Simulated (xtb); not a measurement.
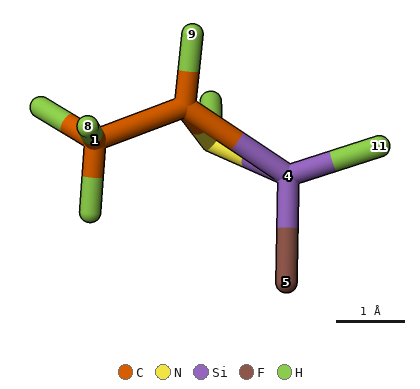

*The structure (stick view, seen at a tilt; atoms are numbered from 1 in the order of the input).*

Property calculation, with input and output: C2H6FNSi (charge +1)

- system: C2H6FNSi, charge +1, multiplicity 2
- method: GFN2-xTB (xtb 6.7.1)

The geometry is that of the parent species in another charge or spin state. The geometry comes from this level: GFN2-xTB.

## The program's output
```
* xtb version 6.7.1
   ID    Z sym.   atoms
    1    6 c      1, 2
    2    7 n      3
    3   14 si     4
    4    9 f      5
    5    1 h      6-11

           -------------------------------------------------
          |                Calculation Setup                |
           -------------------------------------------------

          program call               : xtb struc.tmol --chrg 1 -u 1 --input xcontrol --gfn 2
          coordinate file            : struc.tmol
          omp threads                :                     1

           -------------------------------------------------
          |                 G F N 2 - x T B                 |
           -------------------------------------------------

      * Hamiltonian:
        H0-scaling (s, p, d)           1.850000    2.230000    2.230000
        zeta-weighting                 0.500000
      * Dispersion:
        s8                             2.700000
        a1                             0.520000
        a2                             5.000000
        s9                             5.000000
      * Repulsion:
        kExp                           1.500000    1.000000
        rExp                           1.000000
      * Coulomb:
        alpha                          2.000000
        third order                    shell-resolved
        anisotropic                    true
        a3                             3.000000
        a5                             4.000000
        cn-shift                       1.200000
        cn-exp                         4.000000
        max-rad                        5.000000

          ...................................................
          :                      SETUP                      :
          :.................................................:
          :  # basis functions                  32          :
          :  # atomic orbitals                  31          :
          :  # shells                           17          :
          :  # electrons                        29          :
          :  max. iterations                   250          :
          :  Hamiltonian                  GFN2-xTB          :
          :  restarted?                      false          :
          :  GBSA solvation                  false          :
          :  PC potential                    false          :
          :  electronic temp.          300.0000000     K    :
          :  accuracy                    1.0000000          :
          :  -> integral cutoff          0.2500000E+02      :
          :  -> integral neglect         0.1000000E-07      :
          :  -> SCF convergence          0.1000000E-05 Eh   :
          :  -> wf. convergence          0.1000000E-03 e    :
          :  Broyden damping             0.4000000          :
          :  net charge                          1          :
          :  unpaired electrons                  1          :
          ...................................................

 iter      E             dE          RMSdq      gap      omega  full diag
   1    -16.3268965 -0.163269E+02  0.671E+00    5.44       0.0  T
   2    -16.3983878 -0.714913E-01  0.444E+00    4.56       1.0  T
   3    -16.4120596 -0.136718E-01  0.309E+00    4.88       1.0  T
   4    -16.4267502 -0.146907E-01  0.127E+00    4.75       1.0  T
   5    -16.4303644 -0.361412E-02  0.887E-01    4.73       1.0  T
   6    -16.4298800  0.484375E-03  0.405E-01    4.87       1.0  T
   7    -16.4310101 -0.113013E-02  0.163E-01    4.75       1.0  T
   8    -16.4310615 -0.514300E-04  0.564E-02    4.76       1.0  T
   9    -16.4310691 -0.758083E-05  0.201E-02    4.76       1.5  T
  10    -16.4310705 -0.142175E-05  0.120E-02    4.76       2.5  T
  11    -16.4310710 -0.410516E-06  0.635E-03    4.76       4.7  T
  12    -16.4310711 -0.149289E-06  0.155E-03    4.76      19.4  T
  13    -16.4310711 -0.569028E-08  0.498E-04    4.76      60.6  T
  14    -16.4310711 -0.161734E-09  0.227E-04    4.76     133.1  T

   *** convergence criteria satisfied after 14 iterations ***

         #    Occupation            Energy/Eh            Energy/eV
      -------------------------------------------------------------
         1        2.0000           -1.0735394             -29.2125
       ...           ...                  ...                  ...
         9        2.0000           -0.7165339             -19.4979
        10        2.0000           -0.7006066             -19.0645
        11        2.0000           -0.6812681             -18.5382
        12        2.0000           -0.6713486             -18.2683
        13        2.0000           -0.6497251             -17.6799
        14        2.0000           -0.6235974             -16.9689
        15        1.0000           -0.6009735             -16.3533 (HOMO)
        16                         -0.4260872             -11.5944 (LUMO)
        17                         -0.3776105             -10.2753
        18                         -0.3523478              -9.5879
        19                         -0.3187115              -8.6726
        20                         -0.2506024              -6.8192
       ...                                ...                  ...
        31                          0.7959512              21.6589
      -------------------------------------------------------------
                  HL-Gap            0.1748862 Eh            4.7589 eV
             Fermi-level           -0.5629079 Eh          -15.3175 eV

 SCC (total)                   0 d,  0 h,  0 min,  0.009 sec
 SCC setup                      ...        0 min,  0.000 sec (  1.011%)
 Dispersion                     ...        0 min,  0.000 sec (  0.598%)
 classical contributions        ...        0 min,  0.000 sec (  0.228%)
 integral evaluation            ...        0 min,  0.001 sec ( 12.116%)
 iterations                     ...        0 min,  0.005 sec ( 55.515%)
 molecular gradient             ...        0 min,  0.002 sec ( 29.070%)
 printout                       ...        0 min,  0.000 sec (  1.331%)

         :::::::::::::::::::::::::::::::::::::::::::::::::::::
         ::                     SUMMARY                     ::
         :::::::::::::::::::::::::::::::::::::::::::::::::::::
         :: total energy             -16.263222401054 Eh    ::
         :: gradient norm              0.112086552701 Eh/a0 ::
         :: HOMO-LUMO gap              4.758896536860 eV    ::
         ::.................................................::
         :: SCC energy               -16.431065608195 Eh    ::
         :: -> isotropic ES            0.125582157304 Eh    ::
         :: -> anisotropic ES         -0.005482777622 Eh    ::
         :: -> anisotropic XC          0.004222839425 Eh    ::
         :: -> dispersion             -0.004923910020 Eh    ::
         :: repulsion energy           0.167843207141 Eh    ::
         :: add. restraining           0.000000000000 Eh    ::
         :: total charge               1.000000000000 e     ::
         :::::::::::::::::::::::::::::::::::::::::::::::::::::

           -------------------------------------------------
          |                Property Printout                |
           -------------------------------------------------

    * Orbital Energies and Occupations

         #    Occupation            Energy/Eh            Energy/eV
      -------------------------------------------------------------
         1        2.0000           -1.0735394             -29.2125
       ...           ...                  ...                  ...
         3        2.0000           -0.8286248             -22.5480
         4        2.0000           -0.8001799             -21.7740
         5        2.0000           -0.7700441             -20.9540
         6        2.0000           -0.7524399             -20.4749
         7        2.0000           -0.7237140             -19.6933
         8        2.0000           -0.7187724             -19.5588
         9        2.0000           -0.7165339             -19.4979
        10        2.0000           -0.7006066             -19.0645
        11        2.0000           -0.6812681             -18.5382
        12        2.0000           -0.6713486             -18.2683
        13        2.0000           -0.6497251             -17.6799
        14        2.0000           -0.6235974             -16.9689
        15        1.0000           -0.6009735             -16.3533 (HOMO)
        16                         -0.4260872             -11.5944 (LUMO)
        17                         -0.3776105             -10.2753
        18                         -0.3523478              -9.5879
        19                         -0.3187115              -8.6726
        20                         -0.2506024              -6.8192
        21                         -0.2236722              -6.0864
        22                         -0.0702515              -1.9116
        23                         -0.0586766              -1.5967
        24                         -0.0177108              -0.4819
        25                         -0.0026264              -0.0715
        26                          0.0365854               0.9955
       ...                                ...                  ...
        31                          0.7959512              21.6589
      -------------------------------------------------------------
                  HL-Gap            0.1748862 Eh            4.7589 eV
             Fermi-level           -0.5629079 Eh          -15.3175 eV

     #   Z          covCN         q      C6AA      α(0)
     1   6 c        3.754    -0.134    23.129     6.858
     2   6 c        3.684     0.024    20.377     6.463
     3   7 n        2.586    -0.213    25.654     7.522
     4  14 si       3.332     0.650   110.720    21.126
     5   9 f        0.705    -0.152    10.761     3.873
     6   1 h        0.925     0.172     1.255     1.752
     7   1 h        0.925     0.125     1.574     1.962
     8   1 h        0.925     0.115     1.656     2.012
     9   1 h        0.925     0.097     1.817     2.108
    10   1 h        0.860     0.236     0.940     1.519
    11   1 h        0.925     0.081     1.967     2.193

 Mol. C6AA /au·bohr⁶  :       1231.925616
 Mol. C8AA /au·bohr⁸  :      39671.715408
 Mol. α(0) /au        :         57.388957

Wiberg/Mayer (AO) data.
largest (>0.10) Wiberg bond orders for each atom

 ---------------------------------------------------------------------------
     #   Z sym  total        # sym  WBO       # sym  WBO       # sym  WBO
 ---------------------------------------------------------------------------
     1   6 c    3.960 --     2 c    1.100     8 h    0.961     7 h    0.956
                             6 h    0.859
     2   6 c    3.823 --     1 c    1.100     3 n    1.068     9 h    0.969
                             4 si   0.569
     3   7 n    3.311 --     4 si   1.121     2 c    1.068    10 h    0.912
     4  14 si   3.845 --     5 f    1.234     3 n    1.121    11 h    0.851
                             2 c    0.569
     5   9 f    1.366 --     4 si   1.234
     6   1 h    0.965 --     1 c    0.859
     7   1 h    0.984 --     1 c    0.956
     8   1 h    0.987 --     1 c    0.961
     9   1 h    0.991 --     2 c    0.969
    10   1 h    0.944 --     3 n    0.912
    11   1 h    0.993 --     4 si   0.851
 ---------------------------------------------------------------------------

Topologies differ in total number of bonds
Writing topology from bond orders to xtbtopo.mol

molecular dipole:
                 x           y           z       tot (Debye)
 q only:        0.698      -0.739      -0.103
   full:        0.832      -1.061       0.145       3.447
molecular quadrupole (traceless):
                xx          xy          yy          xz          yz          zz
 q only:        2.480      -2.940      -1.895      -4.725       5.572      -0.585
  q+dip:        2.774      -3.527      -1.020      -3.453       6.883      -1.754
   full:        3.936      -2.775      -2.407      -4.314       6.402      -1.529

 cube_pthr     :   0.050
 cube_step     :   0.400
 cube_boundoffset     :   3.000
 non-zero P (%):   6.629   nmat:      35
 Grid Boundaries (x y z) :
   6.8466320129820000        5.3090563516799998        6.4030377024869995
  -6.8083272644360004       -6.3227999312360001       -7.7928745753659996
 Total # of points       37800
 writing spindensity.cub
 N    (numint) :  0.721
cpu  time for cube

 cube_pthr     :   0.050
 cube_step     :   0.400
 cube_boundoffset     :   3.000
 non-zero P (%):  39.583   nmat:     209
 Grid Boundaries (x y z) :
   6.8466320129820000        5.3090563516799998        6.4030377024869995
  -6.8083272644360004       -6.3227999312360001       -7.7928745753659996
 Total # of points       37800
 writing density.cub
 N    (numint) : 20.528
cpu  time for cube

           -------------------------------------------------
          | TOTAL ENERGY              -16.263222401054 Eh   |
          | GRADIENT NORM               0.112086552701 Eh/α |
          | HOMO-LUMO GAP               4.758896536860 eV   |
           -------------------------------------------------

------------------------------------------------------------------------
------------------------------------------------------------------------
 total:
 *  cpu-time:     0 d,  0 h,  0 min,  0.788 sec
 * ratio c/w:     1.000 speedup
 SCF:
 *  cpu-time:     0 d,  0 h,  0 min,  0.009 sec
 * ratio c/w:     1.000 speedup
```

## Standard error
```
normal termination of xtb
```

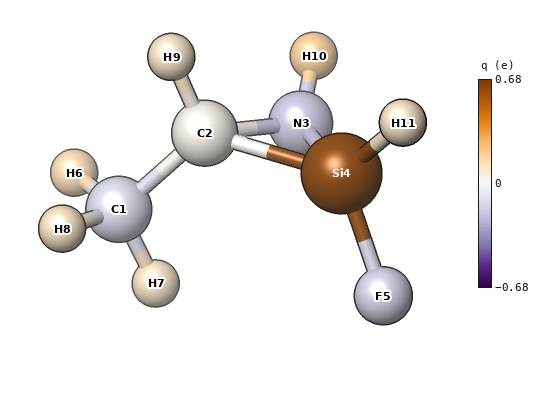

*Mulliken charges, as the colour of each atom (ball-and-stick view, seen at a tilt; atoms are numbered from 1 in the order of the input).*

By element: C −0.13 to +0.02, N −0.21, Si +0.65, F −0.15 and H +0.08 to +0.24 e.

The run was set up as follows.

## Input file (struc.tmol)
```
$coord
     -2.166060775830      0.894464066569      1.619438597021  c
      0.093635929475     -0.654865691228      0.826226056209  c
      2.253914143364      0.875151065575     -0.165332138644  n
      1.214640363864     -1.100293036063     -2.490054319897  si
     -0.037000837520      0.428174145318     -4.792874575366  f
     -1.794918564953      1.855786643427      3.403037702487  h
     -2.584805187786      2.309056351680      0.192147352352  h
     -3.808327264436     -0.318286571171      1.862967602701  h
      0.602255715918     -2.077772771287      2.221580929371  h
      3.846632012982      1.111366831154      0.847296502498  h
      2.380015567660     -3.322799931236     -3.524452605995  h
$end
```

## File xcontrol
```
$cube
   step=0.4
$write
   density=true
   spin density=true
$end
```

Launch command:
```bash
xtb struc.tmol --chrg 1 -u 1 --input xcontrol --gfn 2 > run.log
```

## Key numbers

| quantity | value |
| --- | --- |
| outcome | converged |
| electrons treated | 29 |
| total energy | −16.263222 hartree |
| dispersion energy | −0.004924 hartree |
| basis functions | 32 |
| hardware | 1 thread of Intel Xeon @ 2.50GHz (Skylake/Cascade Lake), 128 GiB of memory available, shared host |
| wall time | 0.81 s |
| peak memory | 0.077 GiB |

The record of the run, not the program, notes: no spin polarisation: high-spin states lie too high.
